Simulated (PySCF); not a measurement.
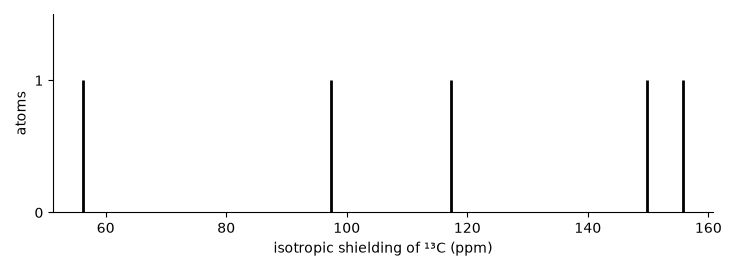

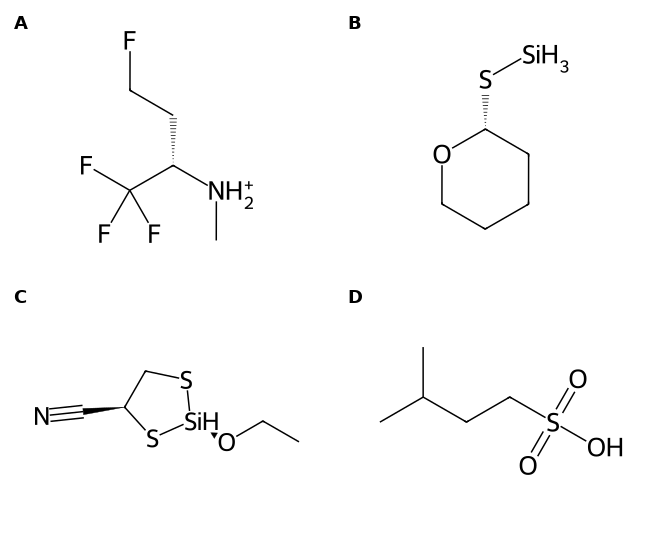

The sticks are computed shieldings of one of the molecules, for one fixed geometry (GFN2-xTB) with near-equal lines merged to their mean. Low shielding means a high chemical shift. Method: GIAO PBE0/pcSseg-1 NMR shielding, non-relativistic, gas phase (PySCF 2.14.0).

### Match the spectrum to a structure.

A, `C[NH2+][C@@H](CCF)C(F)(F)F`. Its 5 C atoms give lines at 56.3, 97.5, 117.3, 149.8, 155.7 ppm.

The geometry is semi-empirical. Around Si such bond lengths and angles can be off by a tenth of an ångström or more and by several degrees, and values that hang on the shape move with them.

Time and hardware: 4 timed runs behind this (PBE0/pcSseg-1 NMR shielding; inputs of 19 to 21 atoms) took 34 to 55 s of wall time each, on one thread (processor not recorded).
